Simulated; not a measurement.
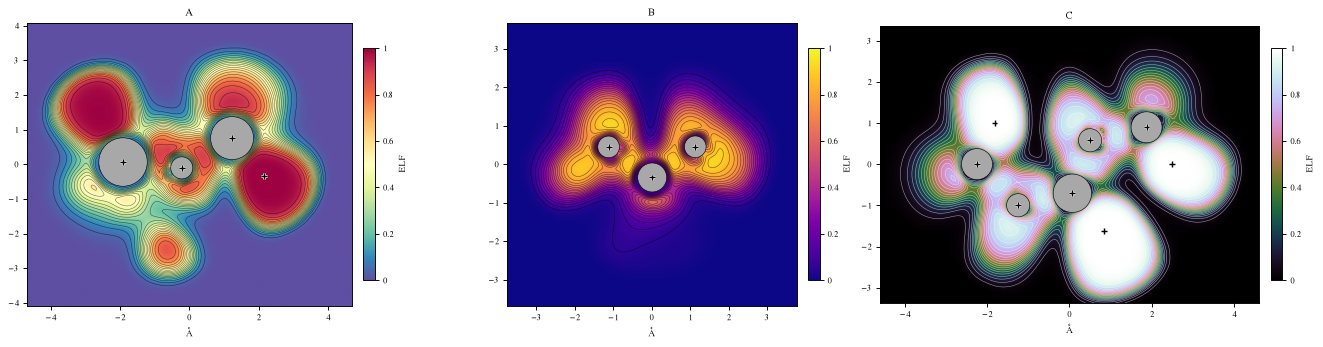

The ELF of 3 systems, each on a plane through atoms (crosses mark nuclei in the plane; grey discs cover the cores).

All numbers below come from RKS PBE0-D4/def2-TZVPP.

System 1: C2H7BO2, the plane of atoms O2, C1 and H7. Geometry: PBE0-D4/def2-TZVP.

```xyz
12

C    -1.9016   -0.4892    0.7249
O    -0.6917    0.0073    0.2011
B     0.4249   -0.7622    0.1477
O     1.5792   -0.2770   -0.3565
C     1.6968    1.0417   -0.8533
H    -2.6757   -0.4374   -0.0442
H    -1.7997   -1.5259    1.0588
H    -2.2087    0.1291    1.5716
H     0.4217   -1.8943    0.5454
H     2.4705    1.5634   -0.2859
H     2.0035    0.9967   -1.9005
H     0.7580    1.5925   -0.7751
```

System 2: CH6NPSi (SMILES PN1C[SiH2]1), the plane of atoms P1, N2 and Si4. Geometry: PBE0-D4/def2-TZVP.

```
atom    x (Å)    y (Å)    z (Å)
   P   0.1601   1.8439  -0.7136
   N  -0.0242   0.1777  -0.5205
   C  -0.6598  -0.6002   0.5695
  Si   0.8247  -1.2785  -0.2751
   H   0.3200   2.2640   0.6467
   H  -1.2116   2.2319  -0.7245
   H  -1.6696  -0.9478   0.3574
   H  -0.5497  -0.1819   1.5720
   H   0.7657  -2.3057  -1.3379
   H   2.1274  -1.2546   0.4289
```

System 3: CH4O3 (SMILES OC(O)O), the plane of atoms O1, C2 and O3. Geometry: PBE0-D4/def2-TZVP.

```xyz
8

O    -1.1822    0.3639   -0.6256
C    -0.0538    0.2618    0.1528
O     1.0490    0.6663   -0.5787
O     0.2107   -1.0507    0.5668
H    -0.9825   -0.0658   -1.4667
H    -0.2332    0.9119    1.0202
H     1.8158    0.2060   -0.2240
H    -0.5318   -1.3506    1.0993
```

Match each panel to its system.

Answer. Panel A is system 2, CH6NPSi: the plane holds P, N, Si and H. P–N (1.69 Å): the ELF peaks at about 0.90 between the atoms (a shared but strongly polarised pair). Panel B is system 3, CH4O3: the plane holds O and C. C–O (1.37 Å): the ELF peaks at about 0.90 between the atoms, as expected for a shared but strongly polarised pair. Panel C is system 1, C2H7BO2: the plane holds C, O, B and H. B–O (1.35 Å): the ELF peaks at about 0.90 between the atoms: a short, strongly polar bond.

Run times: 3 timed runs behind this (PBE0-D4/def2-TZVPP single point; inputs of 8 to 12 atoms) needed 1.9 to 4.3 s of wall time each, on 2 to 4 threads of Arm Neoverse V1 or Arm Neoverse V2. Launch command of the longest: `dft run in.yaml --threads 2 --pin off --events-out ev --progress --plain --max-ram 4352MiB`. The hosts were shared, so the times are rough. The program was a development build.
